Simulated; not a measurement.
# Calculations on B₂SiH₄O

## 1. Relaxation

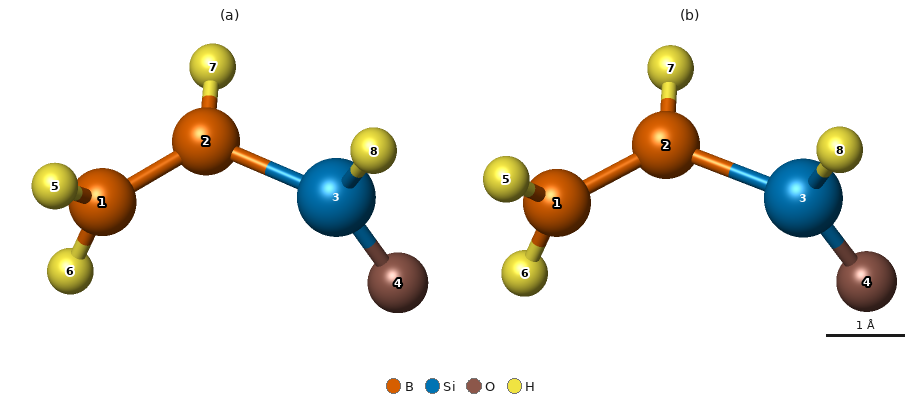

The structure of B₂SiH₄O before (left) and after (right) a relaxation, at one scale.

The picture is a ball-and-stick view, seen face on.

The run was meant to prepare an end point of a later path (torsion) calculation, from a guessed geometry; whether the relaxed structure still is that end point isn't judged here.

All numbers below come from RKS B3LYP/def2-SVP.

The input:
```yaml
crystal:
  periodic: [false, false, false]
  atoms:
    - { symbol: B, position_ang: [-1.23972, 0.75195, -0.45239] }
    - { symbol: B, position_ang: [0.20409, 0.12489, -0.71493] }
    - { symbol: Si, position_ang: [1.05844, -0.78801, 0.78457] }
    - { symbol: O, position_ang: [0.81475, -2.23466, 1.15712] }
    - { symbol: H, position_ang: [-1.41086, 1.83701, -0.03338] }
    - { symbol: H, position_ang: [-2.22742, 0.13232, -0.59569] }
    - { symbol: H, position_ang: [0.80648, 0.13884, -1.72286] }
    - { symbol: H, position_ang: [1.99423, 0.03767, 1.57754] }
basis:
  gaussian: { orbitals: def2-SVP }
hamiltonian:
  xc: b3lyp
relax:
  f_tol: 0.015
  max_steps: 40
```

Run as
```bash
dft run input.yaml --threads 1 --pin off --max-ram 2048MiB --backend cpu --events-out ev --progress --plain --runs-dir out
```

Describe what moved and what it gained.

The largest move after the best rigid fit is that of H5, 0.14 Å. By element the largest moves are H 0.14 Å, O 0.13 Å, Si 0.09 Å, B 0.07 Å. Near-neighbour distances that change, for instance: B2–Si3 1.952 → 2.015 Å, B1–H5 1.176 → 1.210 Å, B1–H6 1.175 → 1.209 Å, B1–B2 1.596 → 1.630 Å. Among the angles between lasting bonds that change: B1–B2–Si3 117.0° → 122.0°, B1–B2–H7 126.9° → 122.7°, H5–B1–H6 114.1° → 117.1°. Over 5 accepted moves (6 points after the start) the energy falls by 0.126 eV. Largest force component: 1.7 eV/Å at the start, 0.009 eV/Å at the end. The line search rejected the trial step at point 4 of the run, counted from 0. Cost: 21 s on 1 thread of Arm Neoverse V1 (shared host), peak memory 0.14 GiB.

## 2. Relaxation

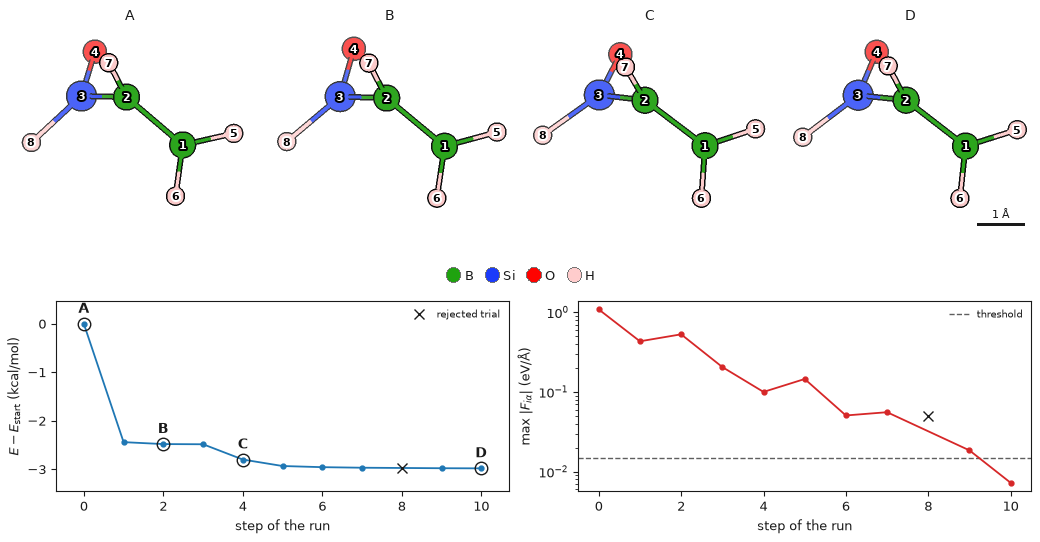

Frames of a relaxation of B2SiH4O, marked on the history of the run. A ball-and-stick model, seen from a free direction.

The run was meant to prepare an end point of a later path (torsion) calculation, from a guessed geometry; whether the relaxed structure still is that end point isn't judged here.

Level of theory: RKS B3LYP/def2-SVP.

The input:
```yaml
crystal:
  periodic: [false, false, false]
  atoms:
    - { symbol: B, position_ang: [-1.23972, 0.75195, -0.45239] }
    - { symbol: B, position_ang: [0.20409, 0.12489, -0.71493] }
    - { symbol: Si, position_ang: [1.05844, -0.78801, 0.78457] }
    - { symbol: O, position_ang: [2.05122, -0.14179, 1.72678] }
    - { symbol: H, position_ang: [-1.41086, 1.83701, -0.03338] }
    - { symbol: H, position_ang: [-2.22742, 0.13232, -0.59569] }
    - { symbol: H, position_ang: [0.80648, 0.13884, -1.72286] }
    - { symbol: H, position_ang: [0.67616, -2.20514, 0.96309] }
basis:
  gaussian: { orbitals: def2-SVP }
hamiltonian:
  xc: b3lyp
relax:
  f_tol: 0.015
  max_steps: 40
output:
  orbitals: {}
```

Command:
```bash
dft run input.yaml --threads 1 --pin off --max-ram 2048MiB --backend cpu --events-out ev --progress --plain --runs-dir out
```

Q: Describe the path.

A: The atom that moves furthest after the best rigid fit is H8 (0.22 Å). By element the largest moves are H 0.22 Å, Si 0.10 Å, O 0.09 Å, B 0.07 Å. Among the contacts that change: B2–Si3 1.952 → 2.014 Å, B1–H6 1.175 → 1.210 Å, B1–B2 1.596 → 1.630 Å, B1–H5 1.176 → 1.209 Å. Bond angles that change, for instance: B1–B2–Si3 117.0° → 122.4°, B1–B2–H7 126.9° → 122.5°, H5–B1–H6 114.1° → 117.0°. After 9 accepted moves (10 points after the start) the energy has fallen by 2.98 kcal/mol. The largest force component goes from 1.1 to 0.0073 eV/Å. The line search rejected the trial step at point 8 of the run, counted from 0. Cost: 32 s on 1 thread of Arm Neoverse V1, with other jobs on the host, peak memory 0.14 GiB. From step 0 to 2: H atoms move most (0.11 Å), energy −2.48 kcal/mol. From step 2 to 4: O4 moves most (0.19 Å), energy −0.32 kcal/mol. From step 4 to 10: O and H atoms move most (0.10 Å), energy −0.18 kcal/mol.

## 3. Path

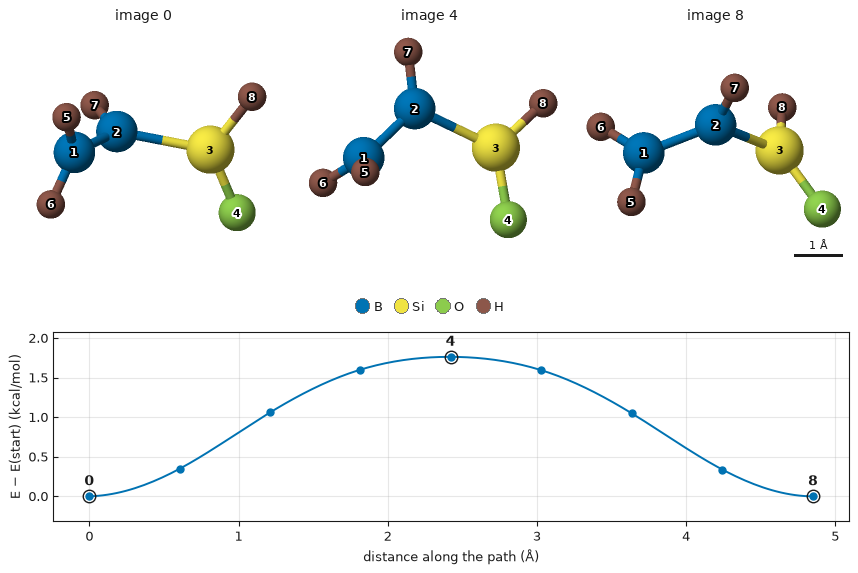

A nudged-elastic-band calculation for B2SiH4O. Images are numbered from 0 (start) to 8 (end). A ball-and-stick model, seen at a tilt.

The calculation used RKS B3LYP/def2-SVP. Run with 7 movable images; climbing image; force threshold 0.05 eV/Å; iteration limit 60; starting path by image-dependent pair potential.

Describe the mechanism and the energy profile.

The motion is a rotation about the B2–Si3 bond by about 175°. No bond forms or breaks between the ends. Bond angles that change up to the highest image, for instance: B1–B2–Si3 122.0° → 116.2°, Si3–B2–H7 115.2° → 118.1°. The two ends have the same energy, and the highest point, image 4, lies 1.76 kcal/mol above the start. The band converged in 6 iterations. The largest component of the band force went from 0.94 to 0.035 eV/Å. The climbing image converged on the top of the path. Its vibrational analysis gives one imaginary mode (65i cm⁻¹), as a transition state must have.

The run took 2.1 min on 1 thread of Arm Neoverse V1, with other jobs on the host, peak memory 0.14 GiB.
